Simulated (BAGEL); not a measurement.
# CH2BNO (BH2(NCO)): levels of theory compared

We compute a comparison of 6 runs (HF/STO-3G, HF/3-21G, B3LYP/6-31G*, PBE0/def2-SVP, CIS/def2-SVP, CIS/pcseg-1) of CH2BNO (BH2(NCO)). 

Program for the calculation: BAGEL 1.2.2.

4 further runs of the same task are left out: 1 that didn't finish, 3 set aside as unsound or not needed.

### Step 1. The structure to begin with

The species is CH2BNO (6 atoms), meant as a singlet with charge 0. SMILES: `[H]B([H])N=C=O`. The coordinates come from a GFN2-xTB relaxation.

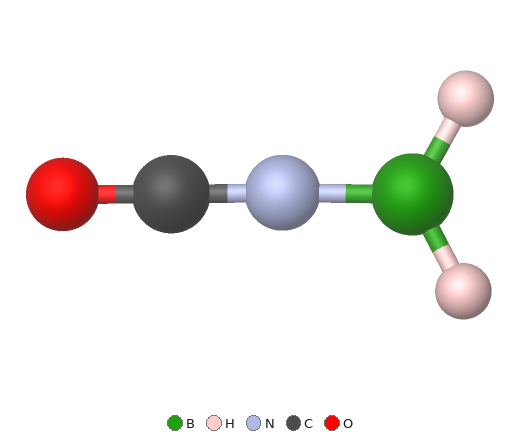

The structure, seen from a chosen angle (boron green, hydrogen pink, nitrogen light blue, carbon dark grey, oxygen red).

### Step 2. A single-point energy at HF/STO-3G (run 1)

File hf.json:

```json
{ "bagel" : [

{
  "title" : "molecule",
  "basis" : "sto-3g",
  "df_basis" : "qzvpp-jkfit",
  "angstrom" : "false",
  "geometry" : [
    { "atom" : "B", "xyz" : [     1.03725177,     1.79121470,     0.00090707 ] },
    { "atom" : "H", "xyz" : [     3.24333695,     1.70041336,     0.11737089 ] },
    { "atom" : "H", "xyz" : [    -0.09703744,     3.68742259,    -0.06727425 ] },
    { "atom" : "N", "xyz" : [    -0.30239397,    -0.45623658,    -0.05986652 ] },
    { "atom" : "C", "xyz" : [    -1.39733909,    -2.41401174,    -0.01850042 ] },
    { "atom" : "O", "xyz" : [    -2.48383712,    -4.30880233,     0.02734434 ] }
  ]
},

{
  "title" : "hf",
  "df" : "false"
},

{
  "title" : "print",
  "file" : "orbitals.molden",
  "orbitals" : "true"
}

]}
```

Command:

```bash
$ BAGEL_NUM_THREADS=1 BAGEL hf.json > hf.out
```

The program printed:

```text
* using 1 threads per process

  ===============================================================
  ===============================================================

  *** Geometry ***

  { "atom" : "B", "xyz" : [      1.037252,      1.791215,      0.000907 ] },
  { "atom" : "H", "xyz" : [      3.243337,      1.700413,      0.117371 ] },
  { "atom" : "H", "xyz" : [     -0.097037,      3.687423,     -0.067274 ] },
  { "atom" : "N", "xyz" : [     -0.302394,     -0.456237,     -0.059867 ] },
  { "atom" : "C", "xyz" : [     -1.397339,     -2.414012,     -0.018500 ] },
  { "atom" : "O", "xyz" : [     -2.483837,     -4.308802,      0.027344 ] },

  Number of auxiliary basis functions:      340

  Since a DF basis is specified, we compute 2- and 3-index integrals:
    o Being stored without compression. Storage requirement is 0.001 GB

  Number of basis functions:       22
  Number of electrons      :       28

    * METHOD: MOLECULE                             0.06

  *** RHF ***

  === Nuclear Repulsion ===
    90.5681822099

      * DIIS with orbital gradients will be used.

  === RHF iteration (sto-3g) ===
      0       -190.01029939          0.04681654           0.02
      1       -190.44756115          0.01488196           0.02
      2       -190.48942573          0.00904222           0.02
      3       -190.50120153          0.00214899           0.02
      4       -190.50239901          0.00073922           0.02
      5       -190.50252563          0.00021134           0.02
      6       -190.50253976          0.00008634           0.02
      7       -190.50254264          0.00004083           0.02
      8       -190.50254373          0.00001539           0.02
      9       -190.50254388          0.00000679           0.02
     10       -190.50254389          0.00000293           0.02
     11       -190.50254389          0.00000066           0.02
     12       -190.50254389          0.00000019           0.02
     13       -190.50254389          0.00000005           0.02
     14       -190.50254389          0.00000003           0.01
     15       -190.50254389          0.00000001           0.01
     16       -190.50254389          0.00000001           0.01
    * SCF iteration converged.

    * Permanent dipole moment:
           (   -0.113823,    -0.175317,    -0.002155) a.u.

    * METHOD: HF                                   0.34

    * METHOD: PRINT                                0.00

  ===============================================================
```

It took 0.82 s on 1 thread of Intel Xeon Platinum 8488C (Sapphire Rapids), shared host; peak memory 0.081 GiB.

### Step 3. The energy at HF/3-21G (run 2)

File job.json:

```json
{ "bagel" : [

{
  "title" : "molecule",
  "basis" : "3-21g",
  "df_basis" : "qzvpp-jkfit",
  "angstrom" : false,
  "geometry" : [
    { "atom" : "B", "xyz" : [     1.03725177,     1.79121470,     0.00090707 ] },
    { "atom" : "H", "xyz" : [     3.24333695,     1.70041336,     0.11737089 ] },
    { "atom" : "H", "xyz" : [    -0.09703744,     3.68742259,    -0.06727425 ] },
    { "atom" : "N", "xyz" : [    -0.30239397,    -0.45623658,    -0.05986652 ] },
    { "atom" : "C", "xyz" : [    -1.39733909,    -2.41401174,    -0.01850042 ] },
    { "atom" : "O", "xyz" : [    -2.48383712,    -4.30880233,     0.02734434 ] }
  ]
},

{
  "title" : "hf",
  "df" : false
},

{
  "title" : "print",
  "file" : "orbitals.molden",
  "orbitals" : true
}

]}
```

Command:

```bash
$ BAGEL_NUM_THREADS=1 BAGEL job.json > job.out
```

The program printed:

```text
* using 1 threads per process

  ===============================================================
  ===============================================================

  *** Geometry ***

  { "atom" : "B", "xyz" : [      1.037252,      1.791215,      0.000907 ] },
  { "atom" : "H", "xyz" : [      3.243337,      1.700413,      0.117371 ] },
  { "atom" : "H", "xyz" : [     -0.097037,      3.687423,     -0.067274 ] },
  { "atom" : "N", "xyz" : [     -0.302394,     -0.456237,     -0.059867 ] },
  { "atom" : "C", "xyz" : [     -1.397339,     -2.414012,     -0.018500 ] },
  { "atom" : "O", "xyz" : [     -2.483837,     -4.308802,      0.027344 ] },

  Number of auxiliary basis functions:      340

  Since a DF basis is specified, we compute 2- and 3-index integrals:
    o Being stored without compression. Storage requirement is 0.004 GB

  Number of basis functions:       40
  Number of electrons      :       28

    * METHOD: MOLECULE                             0.06

  *** RHF ***

  === Nuclear Repulsion ===
    90.5681822099

      * DIIS with orbital gradients will be used.

  === RHF iteration (3-21g) ===
      0       -185.21849478          0.06611078           0.02
      1       -191.46038172          0.06279518           0.02
      2       -191.92499599          0.01481835           0.02
      3       -191.96465384          0.00711281           0.02
      4       -191.97039693          0.00149075           0.02
      5       -191.97079962          0.00054265           0.02
      6       -191.97085630          0.00015129           0.02
      7       -191.97086411          0.00004864           0.02
      8       -191.97086517          0.00001756           0.02
      9       -191.97086533          0.00000727           0.02
     10       -191.97086536          0.00000464           0.02
     11       -191.97086537          0.00000236           0.02
     12       -191.97086537          0.00000074           0.02
     13       -191.97086537          0.00000022           0.02
     14       -191.97086537          0.00000010           0.02
     15       -191.97086537          0.00000003           0.02
     16       -191.97086537          0.00000001           0.02
    * SCF iteration converged.

    * Permanent dipole moment:
           (   -0.254555,    -0.413957,    -0.004145) a.u.

    * METHOD: HF                                   0.41

    * METHOD: PRINT                                0.00

  ===============================================================
```

Wall time 0.91 s (1 thread of Intel Xeon Platinum 8488C (Sapphire Rapids), shared host); peak memory 0.081 GiB.

Run 3 isn't shown in full; the table further down has it.

### Step 4. Energy and forces at PBE0/def2-SVP (density fitting with qzvpp-jkfit) (run 4)

File job.json:

```json
{ "bagel" : [

{
  "title" : "molecule",
  "basis" : "svp",
  "df_basis" : "qzvpp-jkfit",
  "geometry" : [
    { "atom" : "B", "xyz" : [  1.03725177,  1.79121470,  0.00090707 ] },
    { "atom" : "H", "xyz" : [  3.24333695,  1.70041336,  0.11737089 ] },
    { "atom" : "H", "xyz" : [ -0.09703744,  3.68742259, -0.06727425 ] },
    { "atom" : "N", "xyz" : [ -0.30239397, -0.45623658, -0.05986652 ] },
    { "atom" : "C", "xyz" : [ -1.39733909, -2.41401174, -0.01850042 ] },
    { "atom" : "O", "xyz" : [ -2.48383712, -4.30880233,  0.02734434 ] }
  ]
},
{
  "title" : "force",
  "method" : [
    {
      "title" : "ks",
      "xc_func" : "pbe0"
    }
  ]
}

]}
```

Command:

```bash
$ BAGEL_NUM_THREADS=1 BAGEL job.json > job.out
```

The program printed:

```text
* using 1 threads per process

  ===============================================================
  ===============================================================

  *** Geometry ***

  { "atom" : "B", "xyz" : [      1.037252,      1.791215,      0.000907 ] },
  { "atom" : "H", "xyz" : [      3.243337,      1.700413,      0.117371 ] },
  { "atom" : "H", "xyz" : [     -0.097037,      3.687423,     -0.067274 ] },
  { "atom" : "N", "xyz" : [     -0.302394,     -0.456237,     -0.059867 ] },
  { "atom" : "C", "xyz" : [     -1.397339,     -2.414012,     -0.018500 ] },
  { "atom" : "O", "xyz" : [     -2.483837,     -4.308802,      0.027344 ] },

  Number of auxiliary basis functions:      340

  Since a DF basis is specified, we compute 2- and 3-index integrals:
    o Being stored without compression. Storage requirement is 0.012 GB

  Number of basis functions:       66
  Number of electrons      :       28

    * METHOD: MOLECULE                             0.09

  The gradients will be computed analytically.

  *** Kohn-Sham DFT ***

    * Removing 9467 points whose weight is below 1.00e-10
    * Grid points: 79969

  === Nuclear Repulsion ===
    90.5681822099

       - DIIS with orbital gradients will be used.

  === KS iteration (pbe0 / svp) ===
      0       -168.70222046          0.13672205           0.18
      1       -134.40887444          0.16747281           0.17
      2       -132.88740108          0.24969738           0.17
[... 17 lines of this table left out ...]
     20       -193.78307271          0.00000000           0.17
    * SCF iteration converged.

    * Permanent dipole moment:
           (   -0.175624,    -0.288895,     0.002623) a.u.

  * Nuclear energy gradient

    o Atom   0
        x          0.0018268918
        y          0.0027570402
        z          0.0004324123
    o Atom   1
        x         -0.0194437587
        y         -0.0011874098
        z         -0.0009588581
    o Atom   2
        x          0.0081511225
        y         -0.0178050711
        z          0.0005797960
    o Atom   3
        x         -0.0027914732
        y         -0.0047592518
        z          0.0002311119
    o Atom   4
        x          0.0013635041
        y          0.0011846241
        z         -0.0002813500
    o Atom   5
        x          0.0108993721
        y          0.0198043827
        z         -0.0000020178
  * Gradient computed with                              2.00

    * METHOD: FORCE                                5.97

  ===============================================================
```

Wall time 6.6 s (1 thread of Intel Xeon Platinum 8488C (Sapphire Rapids), shared host); peak memory 0.59 GiB.

Run 5 isn't shown in full; the table further down has it.

### Step 5. The vertical excitations at CIS/pcseg-1 (density fitting with svp-jkfit) (run 6)

File input.json:

```json
{ "bagel" : [

{
  "title" : "molecule",
  "basis" : "pcseg-1.json",
  "df_basis" : "svp-jkfit",
  "geometry" : [
    { "atom" : "B", "xyz" : [  1.03725177,  1.79121470,  0.00090707 ] },
    { "atom" : "H", "xyz" : [  3.24333695,  1.70041336,  0.11737089 ] },
    { "atom" : "H", "xyz" : [ -0.09703744,  3.68742259, -0.06727425 ] },
    { "atom" : "N", "xyz" : [ -0.30239397, -0.45623658, -0.05986652 ] },
    { "atom" : "C", "xyz" : [ -1.39733909, -2.41401174, -0.01850042 ] },
    { "atom" : "O", "xyz" : [ -2.48383712, -4.30880233,  0.02734434 ] }
  ]
},
{
  "title" : "hf"
},
{
  "title" : "cis",
  "nstate" : 4
}

]}
```

The basis set pcseg-1 is read from a file made from the Basis Set Exchange's data (not shown).

Command:

```bash
$ BAGEL_NUM_THREADS=1 BAGEL input.json > input.out
```

The program printed:

```text
* using 1 threads per process

  ===============================================================
  ===============================================================

  *** Geometry ***

  { "atom" : "B", "xyz" : [      1.037252,      1.791215,      0.000907 ] },
  { "atom" : "H", "xyz" : [      3.243337,      1.700413,      0.117371 ] },
  { "atom" : "H", "xyz" : [     -0.097037,      3.687423,     -0.067274 ] },
  { "atom" : "N", "xyz" : [     -0.302394,     -0.456237,     -0.059867 ] },
  { "atom" : "C", "xyz" : [     -1.397339,     -2.414012,     -0.018500 ] },
  { "atom" : "O", "xyz" : [     -2.483837,     -4.308802,      0.027344 ] },

  Number of auxiliary basis functions:      340

  Since a DF basis is specified, we compute 2- and 3-index integrals:
    o Being stored without compression. Storage requirement is 0.012 GB

  Number of basis functions:       66
  Number of electrons      :       28

    * METHOD: MOLECULE                             0.09

  *** RHF ***

  === Nuclear Repulsion ===
    90.5681822099

      * DIIS with orbital gradients will be used.

  === RHF iteration (pcseg-1.json) ===
      0       -192.83910595          0.02273367           0.02
      1       -192.94418951          0.01585783           0.02
      2       -193.00550496          0.00203973           0.02
[... 13 lines of this table left out ...]
     16       -193.00705931          0.00000001           0.02
    * SCF iteration converged.

    * Permanent dipole moment:
           (   -0.323424,    -0.534725,    -0.001285) a.u.

    * METHOD: HF                                   0.43

  === CIS iteration ===

        0     0     0.23518239     0.00328556      0.02
        0     1     0.35313250     0.00518889      0.00
        0     2     0.36501600     0.00378503      0.00
[... 70 lines of this table left out ...]
       14     3     0.34943122     0.00000077      0.00

    * CIS converged

    * Permanent dipole moment: Transition 0 -> 0
           (    0.000624,    -0.001045,    -0.001722) a.u.

    * Permanent dipole moment: Transition 0 -> 1
           (   -0.225081,    -0.382115,     0.004022) a.u.

    * Permanent dipole moment: Transition 0 -> 2
           (   -0.000534,    -0.001589,     0.003895) a.u.

    * Permanent dipole moment: Transition 0 -> 3
           (   -0.003077,    -0.002472,    -0.007853) a.u.

    * METHOD: CIS                                  0.20

  ===============================================================
```

Run time: 1.2 s. Hardware: 1 thread of Intel Xeon Platinum 8488C (Sapphire Rapids), shared host; peak memory 0.14 GiB.

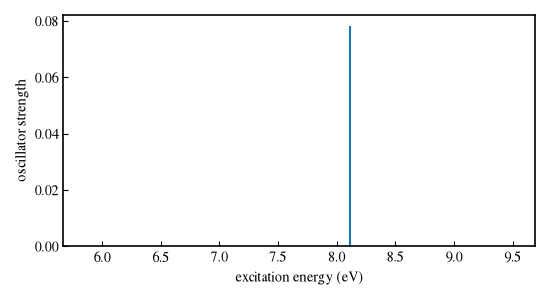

Vertical excitations as sticks.

The roots found:

```csv
excited state,energy (eV),strength
1,5.853,0.0000
2,8.116,0.0782
3,8.493,0.0000
4,9.509,0.0000
```

### Step 6. All runs side by side

```
run                                                                 level  integral approximation      task  energy (Eh)  dipole moment (D)  wall time
  1                                                             HF/STO-3G                    none    energy  -190.502544               0.53     0.82 s
  2                                                              HF/3-21G                    none    energy  -191.970865               1.24     0.91 s
  3  B3LYP/6-31G* (density fitting with qzvpp-jkfit, spherical functions)             qzvpp-jkfit  gradient  -194.152790               0.88      7.8 s
  4                      PBE0/def2-SVP (density fitting with qzvpp-jkfit)             qzvpp-jkfit  gradient  -193.783073               0.86      6.6 s
  5                         CIS/def2-SVP (density fitting with svp-jkfit)               svp-jkfit   excited  -192.908995                  –      1.2 s
  6                          CIS/pcseg-1 (density fitting with svp-jkfit)               svp-jkfit   excited  -193.007059                  –      1.2 s
```

### Step 7. Outcome

| quantity | value |
| --- | --- |
| run 6: ground-state or mean-field energy | -193.00706 Eh |
| run 6: lowest excitation energy | 5.85 eV |

What this shows: Over runs 1, 2, 3, 4 the dipole moment (its size) runs from 0.53 D (HF/STO-3G) to 1.24 D (HF/3-21G). Totals of different functionals can't be ranked against each other. In run 1 the basis is minimal, so the values are rough. All runs together took 19 s, the longest 7.8 s.
